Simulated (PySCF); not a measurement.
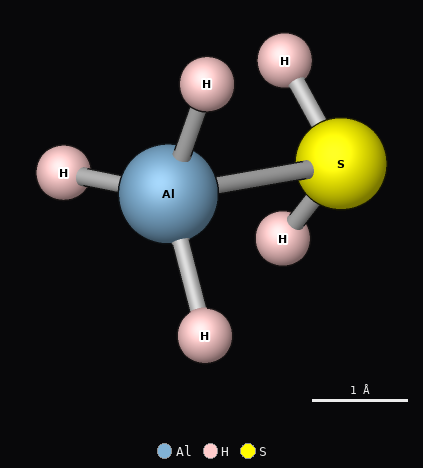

**Figure 1.** The starting structure (ball-and-stick view, seen at a tilt). Sticks mark near contacts.

# Geometry relaxation of AlH$_{5}$S

- system: AlH$_{5}$S
- method: PBE0-D3(BJ)/def2-TZVPD geometry optimisation, gas phase (PySCF 2.14.0)

### Log
```
step   0  E = -643.36378023  max force = 0.014034
step   1  E = -643.36778311  max force = 0.003003
step   2  E = -643.36792232  max force = 0.000665
step   3  E = -643.36797760  max force = 0.001329
step   4  E = -643.36800621  max force = 0.000975
step   5  E = -643.36801897  max force = 0.000431
optimisation converged
```

### Trajectory as extended XYZ (Å, eV, eV/Å), 6 frames, from step=0 to step=5
```
7
Properties=species:S:1:pos:R:3:forces:R:3 step=0 energy=-17506.82018
Al   -0.1297    0.0030    0.0933   -0.3799   0.6770  -0.3282
H     0.2281    1.5174   -0.1654    0.1954   0.2167  -0.0883
H     0.6964   -0.8741    1.0190    0.7094  -0.6445   0.5953
H    -1.1425   -0.6621   -0.8919   -0.2025  -0.2985  -0.4482
S    -1.9188    0.4934    1.7395    0.5056   0.3579   0.7217
H    -2.3826   -0.7391    1.6277   -0.3238  -0.5560   0.0085
H    -2.7069    0.9507    0.7865   -0.5042   0.2472  -0.4609
7
Properties=species:S:1:pos:R:3:forces:R:3 step=1 energy=-17506.92910
Al   -0.1073    0.0168    0.0714   -0.0808   0.0339  -0.0460
H     0.3053    1.5400   -0.1885   -0.0071  -0.0493   0.0218
H     0.7920   -0.8917    1.0249   -0.0009  -0.0021  -0.0078
H    -1.0763   -0.6900   -0.9898    0.0890  -0.0108  -0.0135
S    -1.9506    0.4885    1.7513   -0.1544  -0.0590  -0.0933
H    -2.4977   -0.7439    1.7004    0.0629   0.1150   0.0255
H    -2.8215    0.9693    0.8389    0.0913  -0.0277   0.1132
7
Properties=species:S:1:pos:R:3:forces:R:3 step=2 energy=-17506.93289
Al   -0.1138    0.0150    0.0669   -0.0209   0.0087  -0.0247
H     0.3015    1.5349   -0.1841   -0.0105   0.0050   0.0119
H     0.7896   -0.8884    1.0210   -0.0109  -0.0105   0.0086
H    -1.0507   -0.6992   -1.0136    0.0342  -0.0119  -0.0079
S    -1.9546    0.4900    1.7543    0.0156  -0.0043  -0.0221
H    -2.5009   -0.7377    1.7104   -0.0025   0.0048   0.0143
H    -2.8273    0.9747    0.8535   -0.0049   0.0082   0.0199
7
Properties=species:S:1:pos:R:3:forces:R:3 step=3 energy=-17506.93439
Al   -0.1154    0.0135    0.0605   -0.0013  -0.0012  -0.0043
H     0.2911    1.5365   -0.1803   -0.0019   0.0153   0.0085
H     0.7810   -0.8903    1.0215   -0.0064  -0.0009   0.0105
H    -1.0253   -0.7081   -1.0355    0.0015  -0.0081  -0.0062
S    -1.9518    0.4904    1.7544    0.0683   0.0045  -0.0073
H    -2.5030   -0.7339    1.7204   -0.0248  -0.0244   0.0085
H    -2.8329    0.9811    0.8676   -0.0354   0.0148  -0.0097
7
Properties=species:S:1:pos:R:3:forces:R:3 step=4 energy=-17506.93517
Al   -0.1153    0.0122    0.0534    0.0041  -0.0022   0.0086
H     0.2839    1.5392   -0.1760    0.0012   0.0097   0.0027
H     0.7742   -0.8899    1.0232   -0.0017   0.0036   0.0068
H    -1.0057   -0.7153   -1.0542   -0.0095   0.0002  -0.0008
S    -1.9463    0.4889    1.7520    0.0502  -0.0055  -0.0186
H    -2.5068   -0.7319    1.7293   -0.0190  -0.0151   0.0068
H    -2.8401    0.9860    0.8809   -0.0252   0.0093  -0.0054
7
Properties=species:S:1:pos:R:3:forces:R:3 step=5 energy=-17506.93552
Al   -0.1142    0.0118    0.0484    0.0014  -0.0003   0.0135
H     0.2807    1.5417   -0.1730    0.0015   0.0018  -0.0017
H     0.7709   -0.8880    1.0248    0.0014   0.0037   0.0015
H    -0.9957   -0.7182   -1.0649   -0.0077   0.0046   0.0011
S    -1.9412    0.4857    1.7480    0.0162  -0.0113  -0.0221
H    -2.5105   -0.7319    1.7350   -0.0058  -0.0020   0.0049
H    -2.8462    0.9881    0.8904   -0.0071   0.0035   0.0028
```

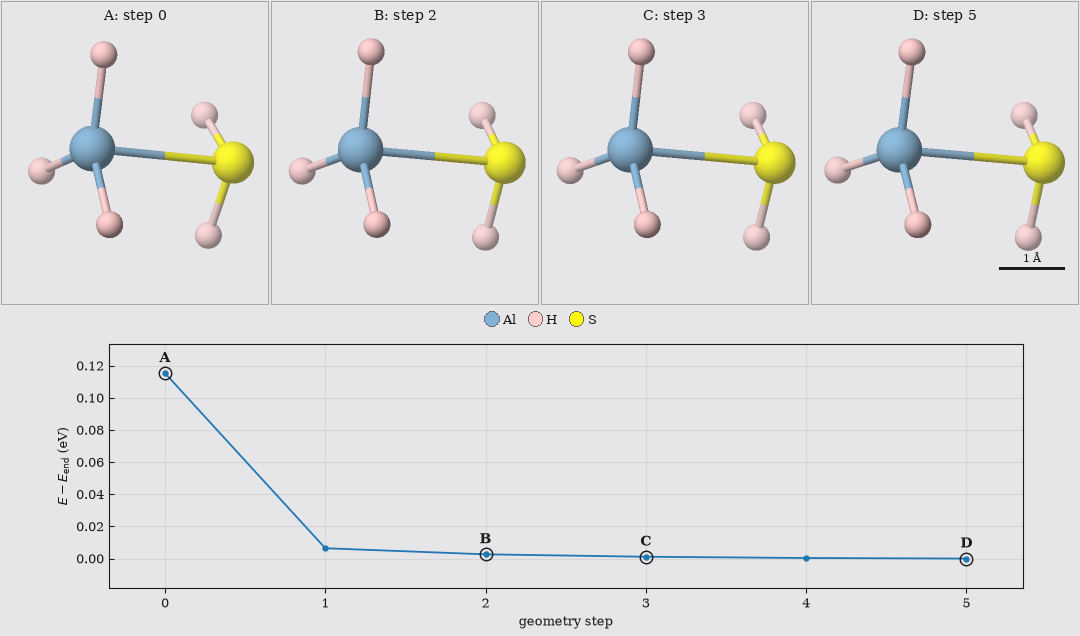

**Figure 2.** Frames of the relaxation (ball-and-stick view, seen at a tilt) above the curves, on which the letters mark them (steps are counted from 0).

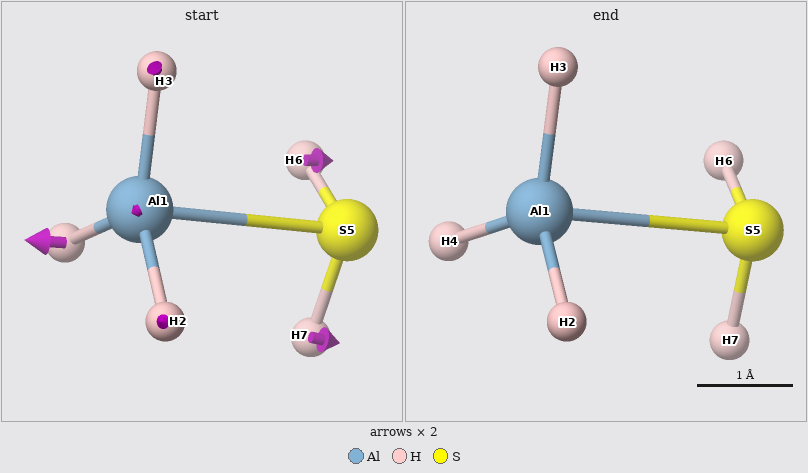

**Figure 3.** Before (left) and after (right) the relaxation, at one scale (ball-and-stick view, seen at a tilt). The pink arrows give the displacements, magnified 2 times. The largest move after the best rigid fit is that of H4, 0.23 Å. By element the largest moves are H 0.23 Å, Al 0.05 Å, S 0.02 Å. Among the contacts that change: Al1–H3 1.519 → 1.596 Å, Al1–S5 2.480 → 2.540 Å, Al1–H4 1.562 → 1.597 Å, S5–H6 1.322 → 1.344 Å. Among the angles that change: H4–Al1–S5 92.0° → 98.9°, Al1–S5–H6 90.7° → 97.4°, H2–Al1–H3 122.1° → 119.2°. Over 5 geometry steps the energy falls by 0.115 eV. The largest force component goes from 0.72 to 0.022 eV/Å. (Atoms are counted from 1 in the order of the input.)

This output came from the following input.

### Input file
```
{"job": {"xc": "PBE0", "basis": "def2-TZVPD", "d3": "d3bj", "grid": 2, "kind": "geom", "shake": 0.01}, "charge": 0, "multiplicity": 1, "parts": [{"atoms": "0-3", "charge": 0, "multiplicity": 1}, {"atoms": "4-6", "charge": 0, "multiplicity": 1}]}
Al    -0.129699     0.002962     0.093255
H      0.228052     1.517410    -0.165367
H      0.696435    -0.874148     1.019032
H     -1.142469    -0.662073    -0.891914
S     -1.918853     0.493410     1.739523
H     -2.382625    -0.739086     1.627657
H     -2.706903     0.950691     0.786519
```

The first line tells a small driver script what to run in PySCF; the rest is the geometry in Å.

Launched with:
```bash
OMP_NUM_THREADS=1 python <driver script> task.json out
```

### Results in brief

```json
{"quantity": "outcome", "value": "converged"}
{"quantity": "total energy", "value": "−643.368019 hartree"}
{"quantity": "dipole moment", "value": "3.64 D"}
{"quantity": "point group", "value": "Cs"}
{"quantity": "hardware", "value": "1 CPU thread, shared host"}
{"quantity": "wall time", "value": "24 s"}
{"quantity": "peak memory", "value": "0.53 GiB"}
```

Hardware: one thread of Arm Neoverse V1. The machine was shared with other jobs.
